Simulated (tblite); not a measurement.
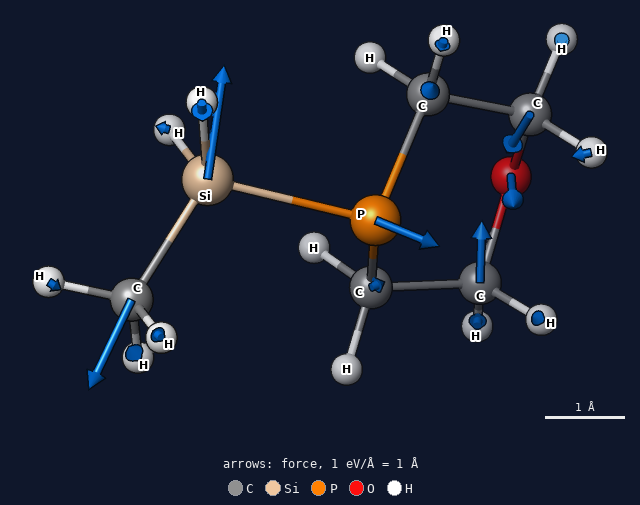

Starting geometry of C₅H₁₃OPSi with the computed forces as blue arrows. A ball-and-stick model, seen at a tilt.

These are results of GFN2-xTB geometry optimisation, gas phase in tblite 0.8.0, not measurements. 

**Is this structure relaxed? If not, where do the atoms go?**

It isn't relaxed: the largest force vector, on the Si atom, is 1.49 eV/Å. The final displacements follow the starting forces only in part (cosine between the two patterns 0.49). After 34 geometry steps the energy has fallen by 0.134 eV. The largest move after the best rigid fit is that of an H atom, 0.11 Å. By element the largest moves are H 0.11 Å, Si 0.04 Å, P 0.04 Å, O 0.03 Å, C 0.03 Å. Among the contacts that change: C–Si 1.845 → 1.898 Å, P–Si 2.209 → 2.248 Å, C–O 1.441 → 1.407 Å, H–Si 1.495 → 1.468 Å. Among the angles between lasting bonds that change: P–Si–H 108.1° → 113.5°, C–C–H 112.9° → 109.5°, C–C–H 112.1° → 109.4°.

Time and hardware: the GFN2-xTB geometry optimisation behind this (21 atoms in its input) needed 0.33 s of wall time on one thread of Arm Neoverse V1, with a peak memory of 0.18 GiB. The host was shared, so the time is rough.
